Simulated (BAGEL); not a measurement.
# C2H4FNO (SMILES O=CNCF): RI-MP2/6-31G(d) (density fitting with qzvpp-jkfit, spherical functions)

Aim: the energy change on altering one bond length of C2H4FNO at RI-MP2/6-31G* (density fitting with qzvpp-jkfit, spherical functions), from 2 runs. 

Program for the calculation: BAGEL 1.2.2.

3 further runs of the same task are left out: 3 set aside as unsound or not needed.

### 1 Starting point

The species is C2H4FNO (9 atoms), meant as a singlet with charge 0. SMILES: `O=CNCF`. The coordinates come from a PBE0-D4/def2-TZVP relaxation. This is one conformer, not always the lowest.

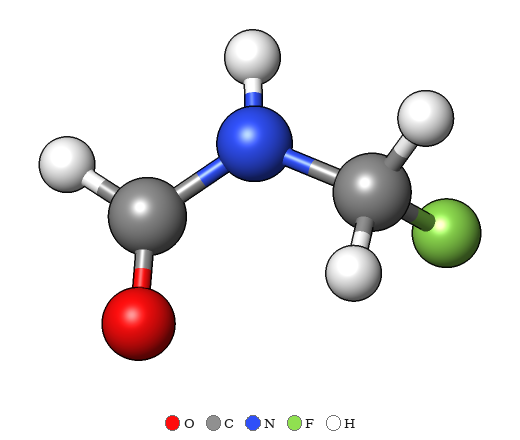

The structure, seen from a chosen angle (oxygen red, carbon grey, nitrogen blue, fluorine green, hydrogen white).

### 2 A single-point energy at RI-MP2/6-31G(d) (density fitting with qzvpp-jkfit, spherical functions)

The input, input.json:

```json
{ "bagel" : [

{
  "title" : "molecule",
  "basis" : "6-31gs.json",
  "df_basis" : "qzvpp-jkfit",
  "angstrom" : true,
  "geometry" : [
    { "atom" : "O", "xyz" : [   -1.594800,    0.219400,    1.164100 ] },
    { "atom" : "C", "xyz" : [   -0.461400,    0.619800,    1.116600 ] },
    { "atom" : "N", "xyz" : [    0.475600,    0.212400,    0.210900 ] },
    { "atom" : "C", "xyz" : [    0.166700,   -0.652700,   -0.863900 ] },
    { "atom" : "F", "xyz" : [   -0.120900,    0.060300,   -2.014300 ] },
    { "atom" : "H", "xyz" : [   -0.053000,    1.356300,    1.832700 ] },
    { "atom" : "H", "xyz" : [    1.372200,    0.669000,    0.225100 ] },
    { "atom" : "H", "xyz" : [   -0.714400,   -1.235000,   -0.596600 ] },
    { "atom" : "H", "xyz" : [    1.018600,   -1.295800,   -1.091700 ] }
  ]
},
{ "title" : "hf", "charge" : 0 },
{ "title" : "mp2", "charge" : 0, "ncore" : 5 }

]}
```

The basis set 6-31G* is read from a file made from the Basis Set Exchange's data (not shown).

Command:

```sh
$ BAGEL_NUM_THREADS=1 BAGEL input.json > input.out
```

What it wrote:

```text
* using 1 threads per process

  ===============================================================
  ===============================================================

  *** Geometry ***

  { "atom" : "O", "xyz" : [     -3.013735,      0.414606,      2.199830 ] },
  { "atom" : "C", "xyz" : [     -0.871920,      1.171252,      2.110068 ] },
  { "atom" : "N", "xyz" : [      0.898754,      0.401378,      0.398543 ] },
  { "atom" : "C", "xyz" : [      0.315017,     -1.233424,     -1.632534 ] },
  { "atom" : "F", "xyz" : [     -0.228468,      0.113950,     -3.806475 ] },
  { "atom" : "H", "xyz" : [     -0.100155,      2.563036,      3.463301 ] },
  { "atom" : "H", "xyz" : [      2.593082,      1.264227,      0.425377 ] },
  { "atom" : "H", "xyz" : [     -1.350020,     -2.333812,     -1.127411 ] },
  { "atom" : "H", "xyz" : [      1.924875,     -2.448707,     -2.063014 ] },

  Number of auxiliary basis functions:      453

  Since a DF basis is specified, we compute 2- and 3-index integrals:
    o Being stored without compression. Storage requirement is 0.022 GB

  Number of basis functions:       78
  Number of electrons      :       40

    * METHOD: MOLECULE                             0.17

  *** RHF ***

  === Nuclear Repulsion ===
   176.9838265166

      * DIIS with orbital gradients will be used.

  === RHF iteration (6-31gs.json) ===
      0       -306.53773872          0.02391003           0.04
      1       -306.70591948          0.01618873           0.04
      2       -306.80893712          0.00240548           0.04
      3       -306.81160289          0.00115637           0.04
      4       -306.81222798          0.00019481           0.04
      5       -306.81228675          0.00009513           0.04
      6       -306.81229725          0.00004258           0.04
      7       -306.81229978          0.00001129           0.04
      8       -306.81229989          0.00000439           0.05
      9       -306.81229990          0.00000172           0.04
     10       -306.81229990          0.00000076           0.04
     11       -306.81229990          0.00000024           0.04
     12       -306.81229990          0.00000008           0.04
     13       -306.81229990          0.00000004           0.04
     14       -306.81229990          0.00000002           0.04
     15       -306.81229990          0.00000001           0.04
    * SCF iteration converged.

    * Permanent dipole moment:
           (   -1.591368,    -0.001773,    -0.328092) a.u.

    * METHOD: HF                                   0.81

  *** RHF ***

  === Nuclear Repulsion ===
   176.9838265166

      * DIIS with orbital gradients will be used.

  === RHF iteration (6-31gs.json) ===
      0       -306.81229990          0.00000000           0.04
    * SCF iteration converged.

    * Permanent dipole moment:
           (   -1.591368,    -0.001773,    -0.328092) a.u.

  === DF-MP2 calculation ===

    * freezing 5 orbitals
    * 3-index integral transformation done
    * assembly done

      MP2 correlation energy:   -0.7509404162      0.04

      MP2 total energy:       -307.5632403172

    * METHOD: MP2                                  0.13

  ===============================================================
```

Wall time 1.3 s (1 thread of Arm Neoverse V2, shared host); peak memory 0.1 GiB.

### 3 The distorted shape, same level

The input, calc.json:

```json
{ "bagel": [

{
  "title": "molecule",
  "basis": "6-31gs.json",
  "df_basis": "qzvpp-jkfit",
  "angstrom": true,
  "geometry": [
    { "atom": "O", "xyz": [   -2.670728,   -0.328524,    1.147060 ] },
    { "atom": "C", "xyz": [   -1.537328,    0.071876,    1.099560 ] },
    { "atom": "N", "xyz": [   -0.600328,   -0.335524,    0.193860 ] },
    { "atom": "C", "xyz": [   -0.909228,   -1.200624,   -0.880940 ] },
    { "atom": "F", "xyz": [   -1.196828,   -0.487624,   -2.031340 ] },
    { "atom": "H", "xyz": [   -1.128928,    0.808376,    1.815660 ] },
    { "atom": "H", "xyz": [    1.372200,    0.669000,    0.225100 ] },
    { "atom": "H", "xyz": [   -1.790328,   -1.782924,   -0.613640 ] },
    { "atom": "H", "xyz": [   -0.057328,   -1.843724,   -1.108740 ] }
  ]
},
{
  "title": "hf"
},
{
  "title": "mp2",
  "ncore": 5
}

]}
```

The basis set 6-31G* is read from a file made from the Basis Set Exchange's data (not shown).

Command:

```sh
$ BAGEL_NUM_THREADS=1 BAGEL calc.json > calc.out
```

What it wrote:

```text
* using 1 threads per process

  ===============================================================
  ===============================================================

  *** Geometry ***

  { "atom" : "O", "xyz" : [     -5.046944,     -0.620820,      2.167629 ] },
  { "atom" : "C", "xyz" : [     -2.905129,      0.135826,      2.077867 ] },
  { "atom" : "N", "xyz" : [     -1.134456,     -0.634048,      0.366342 ] },
  { "atom" : "C", "xyz" : [     -1.718192,     -2.268851,     -1.664735 ] },
  { "atom" : "F", "xyz" : [     -2.261677,     -0.921476,     -3.838676 ] },
  { "atom" : "H", "xyz" : [     -2.133365,      1.527609,      3.431100 ] },
  { "atom" : "H", "xyz" : [      2.593082,      1.264227,      0.425377 ] },
  { "atom" : "H", "xyz" : [     -3.383230,     -3.369238,     -1.159612 ] },
  { "atom" : "H", "xyz" : [     -0.108334,     -3.484133,     -2.095215 ] },

  Number of auxiliary basis functions:      453

  Since a DF basis is specified, we compute 2- and 3-index integrals:
    o Being stored without compression. Storage requirement is 0.022 GB

  Number of basis functions:       78
  Number of electrons      :       40

    * METHOD: MOLECULE                             0.17

  *** RHF ***

  === Nuclear Repulsion ===
   173.0143561046

      * DIIS with orbital gradients will be used.

  === RHF iteration (6-31gs.json) ===
      0       -306.19241304          0.02473015           0.05
      1       -306.21484438          0.02562286           0.04
      2       -306.54525460          0.00526514           0.05
      3       -306.56091373          0.00211716           0.05
      4       -306.56597957          0.00106651           0.04
      5       -306.56730409          0.00054947           0.05
[... 19 lines of this table left out ...]
     25       -306.56800488          0.00000001           0.05
     26       -306.56800488          0.00000001           0.05
    * SCF iteration converged.

    * Permanent dipole moment:
           (   -1.732628,    -0.069997,    -0.292613) a.u.

    * METHOD: HF                                   1.36

  *** RHF ***

  === Nuclear Repulsion ===
   173.0143561046

      * DIIS with orbital gradients will be used.

  === RHF iteration (6-31gs.json) ===
      0       -306.56800488          0.00000000           0.05
    * SCF iteration converged.

    * Permanent dipole moment:
           (   -1.732628,    -0.069997,    -0.292613) a.u.

  === DF-MP2 calculation ===

    * freezing 5 orbitals
    * 3-index integral transformation done
    * assembly done

      MP2 correlation energy:   -0.8015287687      0.04

      MP2 total energy:       -307.3695336452

    * METHOD: MP2                                  0.15

  ===============================================================
```

It took 1.9 s on 1 thread of Arm Neoverse V2, shared host; peak memory 0.1 GiB.

### 4 Summary of results

At RI-MP2/6-31G* (density fitting with qzvpp-jkfit, spherical functions), 5 core orbitals frozen:

| quantity | value |
| --- | --- |
| first shape: total energy | -307.56324 Eh |
| first shape: correlation energy (5 core orbitals frozen) | -750.9 mEh |
| distorted shape: total energy | -307.36953 Eh |
| distorted shape: correlation energy (5 core orbitals frozen) | -801.5 mEh |
| energy change with the N3–H7 bond stretched from 1.006 to 2.214 Å | 5.271 eV |

One bond (distorted shape) is far stretched, which a spin-restricted single reference describes badly; perturbation theory on it can break down and give far too much correlation. With the N3–H7 bond stretched from 1.006 to 2.214 Å the energy rises by 5.27 eV (509 kJ/mol). The first shape isn't relaxed at this level, so the change isn't measured from a minimum. A restricted reference can't describe the breaking bond well at this length.
